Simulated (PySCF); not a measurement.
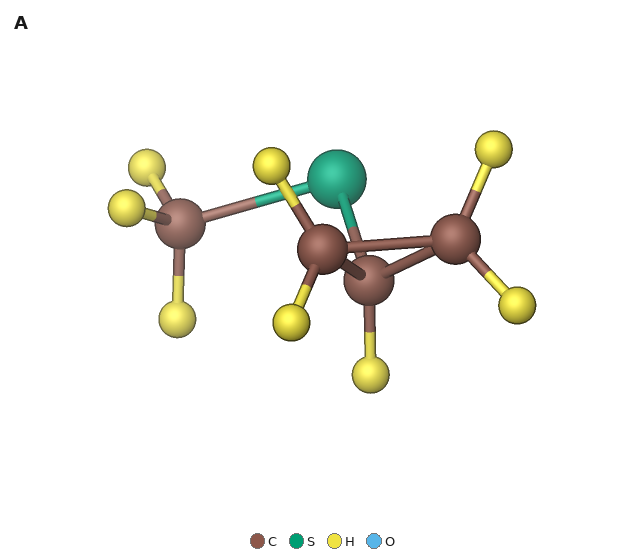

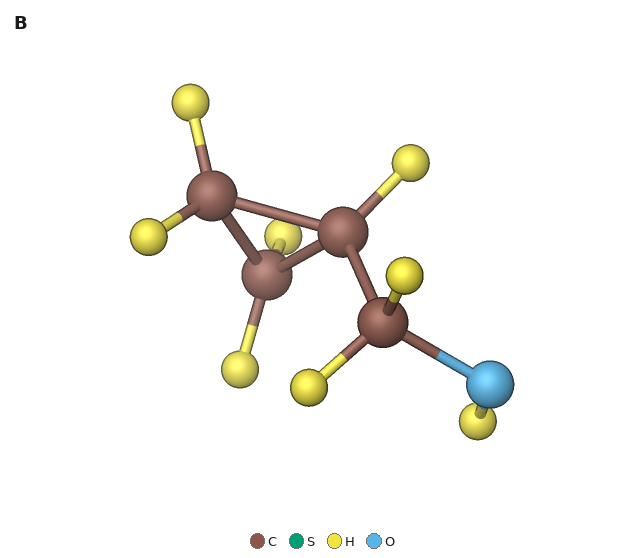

Two related species, optimised with GFN2-xTB; properties computed with PySCF 2.14.0. Both: charge 0, singlet.

Identify both.

A is C4H8S (CSC1CC1), B is C4H8O (OCC1CC1).

Compare them. With CAM-B3LYP/def2-SVPD: dipole moment (D), HOMO–LUMO gap (eV), HOMO energy (Kohn–Sham orbital) (eV), lowest vertical singlet excitation (eV), mean static polarisability (bohr³).

```csv
quantity,A,B
dipole moment (D),1.71,1.88
HOMO–LUMO gap (eV),8.91,10.63
HOMO energy (Kohn–Sham orbital) (eV),−7.64,−9.30
lowest vertical singlet excitation (eV),5.43,7.11
mean static polarisability (bohr³),67.6,51.5
```

Each is one conformer, and no frequency run is at hand to confirm it as a minimum.

Time and hardware: two timed runs behind this (TDDFT CAM-B3LYP/def2-SVPD; inputs of 13 atoms) took 19 s of wall time each, on one thread (processor not recorded).
